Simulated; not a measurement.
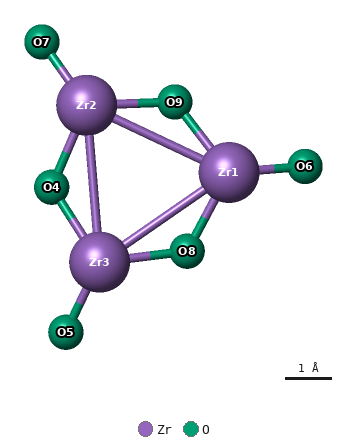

The structure as given in the input (ball-and-stick view, seen on its broad side; atoms are numbered from 1 in the order of the input). Sticks mark near contacts. Bond lengths as drawn: O–Zr 1.80 to 2.00 Å and Zr–Zr 3.49 Å.

**Two runs on Zr$_{3}$O$_{6}$**

System: Zr$_{3}$O$_{6}$.
Method of run 1: RKS PBE-D4/def2-TZVPD.

The geometry comes from this level: PBE-D4/def2-SVP. Text and figures count atoms from 1; the logs count them from 0 in places.

Input, run 1:
```yaml
crystal:
  periodic: [false, false, false]
  atoms:
    - {symbol: Zr, position_ang: [0.948089, 1.583186, -0.871821]}
    - {symbol: Zr, position_ang: [1.057980, -1.725118, 0.248163]}
    - {symbol: Zr, position_ang: [-2.019093, -0.149111, -0.237403]}
    - {symbol: O, position_ang: [-0.904905, -1.577822, 0.615348]}
    - {symbol: O, position_ang: [-3.723607, -0.017678, 0.317070]}
    - {symbol: O, position_ang: [1.763586, 3.184394, -0.842174]}
    - {symbol: O, position_ang: [1.970603, -2.932609, 1.217245]}
    - {symbol: O, position_ang: [-1.009801, 1.567041, -0.453731]}
    - {symbol: O, position_ang: [1.917148, 0.067717, 0.007303]}
basis:
  gaussian: {orbitals: def2-TZVPD, initial_orbitals: start.molden}
hamiltonian: {xc: pbe, dispersion: d4}
scf: {omitted_lower_state_checks: [starts]}
output: {orbitals: {seedname: orbitals}}
```

Launched with:
```bash
dft run in.yaml --threads 4 --pin off --events-out ev --progress --plain --max-ram 6963MiB
```

Hardware: 4 threads of Intel Xeon @ 2.50GHz, 31 GiB of memory available, shared host.

Output (run 1):
```
Functional definition: PBE
  parameter kappa = 0.804
  parameter beta = 0.06672455060314922
  exchange = pbe_x(kappa = kappa, mu = beta*pi^2/3)
  correlation = pbe_c(beta = beta)
these checks for a lower state are left out or cut short: starts
2067 factors; their error is unknown
mean field evaluation 1: about -16129.9978 eV, gradient 1.4e1 eV
mean field evaluation 2: about -16130.3511 eV, gradient 3.5e-1 eV
mean field evaluation 4: about -16130.3470 eV, gradient 8.3e-2 eV
mean field -16130.34697926 eV, -592.7793179461 hartree, gradient 4.7e-5 eV, S^2 0.000000; 0 other end points of the search recorded, 0 dependent functions left out
reference -16130.34704718 eV, -592.7793204419 hartree; 42, 42 occupied and 318, 318 virtual orbitals, 2067 factors
Total energy: -16130.72934554 eV, -592.7933696475 hartree
Checks for a lower state left out: starts
```

The input of run 2 differs as follows (lines with − go, lines with + come):
```diff
+magnetization: {spin_polarized: true, initial_magnetization: 2}
```

Predict how the results change.

With the same method and basis, run 2 lies 39.7 kcal/mol higher. The HOMO goes from −6.52 to −5.06 eV. The LUMO goes from −4.91 to −7.00 eV. Where the LUMO lies below the HOMO, the two belong to different spins, or the levels aren't filled from the bottom. On the same kind of shared host run 2 took about 6.5 times as long.

Output (run 2):
```
Functional definition: PBE
  parameter kappa = 0.804
  parameter beta = 0.06672455060314922
  exchange = pbe_x(kappa = kappa, mu = beta*pi^2/3)
  correlation = pbe_c(beta = beta)
these checks for a lower state are left out or cut short: starts
2067 factors; their error is unknown
mean field evaluation 1: about -16127.8356 eV, gradient 9.7e0 eV
mean field evaluation 2: about -16128.4975 eV, gradient 2.1e0 eV
mean field evaluation 4: about -16128.6114 eV, gradient 6.8e-2 eV
mean field evaluation 8: about -16128.5415 eV, gradient 3.8e0 eV
mean field evaluation 16: about -16128.6235 eV, gradient 1.4e-3 eV
mean field -16128.62354981 eV, -592.7159830820 hartree, gradient 2.9e-6 eV, S^2 2.005080; 0 other end points of the search recorded, 0 dependent functions left out
reference -16128.62362324 eV, -592.7159857803 hartree; 43, 41 occupied and 317, 319 virtual orbitals, 2067 factors
Total energy: -16129.00592160 eV, -592.7300349860 hartree
Checks for a lower state left out: starts
```

The two runs side by side:

| quantity | run 1 | run 2 |
| --- | --- | --- |
| outcome | converged | converged |
| total energy (hartree) | −592.793370 | −592.730035 |
| HOMO (eV) | −6.52 | −5.06 |
| LUMO (eV) | −4.91 | −7.00 |
| basis functions | 360 | 360 |
| ⟨S²⟩ | – | 2.005 |
| wall time (shared host) | 6.5 s | 43 s |
